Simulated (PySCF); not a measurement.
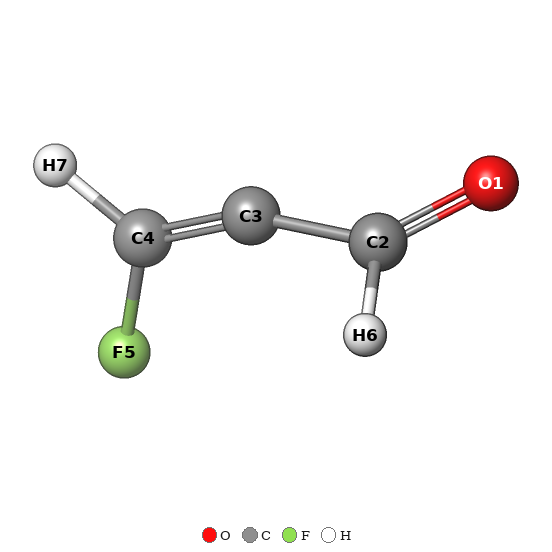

State: neutral, doublet. Computed geometry: GFN2-xTB optimisation. No frequency run is at hand to confirm it as a minimum. Computed with UKS B3LYP, pcH-1 on C F H O, non-relativistic (PySCF 2.14.0). Fermi-contact and spin-dipolar terms alone, no spin-orbit part.

> Which nucleus has the largest dipolar (anisotropic) hyperfine coupling?

19F at F5: principal values −134.6, −84.6, 219.2 MHz.

List the isotropic and dipolar parts for the nuclei with the largest dipolar parts, one of each equivalent set.

```csv
atom,isotope,a_iso (MHz),dipolar part (MHz)
F5,19F,223.5,"−134.6, −84.6, 219.2"
C3,13C,110.4,"−69.9, −55.0, 124.9"
O1,17O,−19.6,"−91.4, 42.7, 48.7"
C2,13C,−39.7,"−20.2, 5.8, 14.4"
C4,13C,−5.2,"−12.9, 2.8, 10.1"
H6,1H,62.4,"−7.6, −0.7, 8.3"
H7,1H,73.0,"−6.8, −0.7, 7.5"
```

Time and hardware: the PySCF run behind this (7 atoms in its input) took 13 s of wall time on one thread of Arm Neoverse V1, with a peak memory of 0.46 GiB. The host was shared with other jobs.
